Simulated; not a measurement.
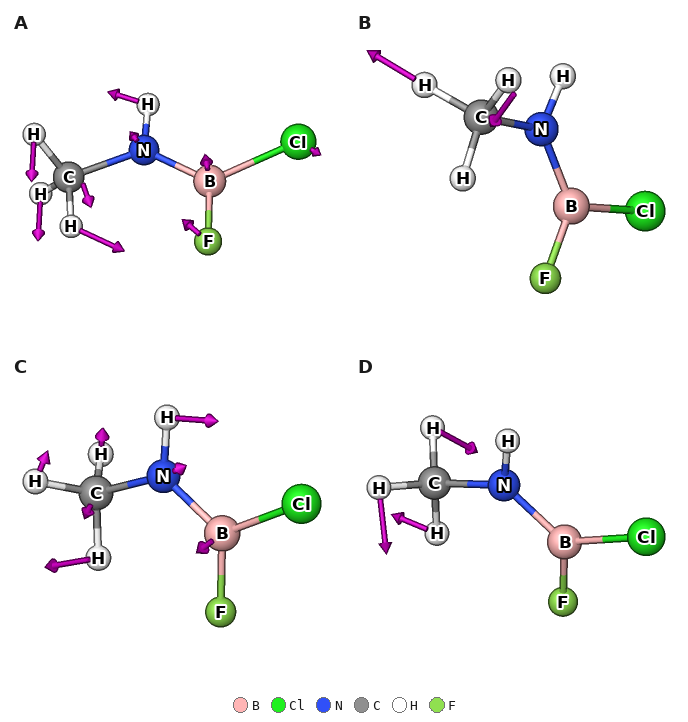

4 normal modes of one molecule or complex, as arrows. Harmonic vibrations computed with RKS PBE0-D4/def2-TZVP at a stationary point of the same level.

### Match the panels to the wavenumbers 206 cm⁻¹, 1211 cm⁻¹, 1499 cm⁻¹, 3099 cm⁻¹.

A: 206 cm⁻¹
B: 3099 cm⁻¹, out-of-phase stretching of 2 C–H bonds
C: 1211 cm⁻¹
D: 1499 cm⁻¹, H–C–H bending

Time and hardware: the PBE0-D4/def2-TZVP vibrational analysis behind this (9 atoms in its input) took 1.8 min of wall time on 4 threads (processor not recorded). The program was a development build.
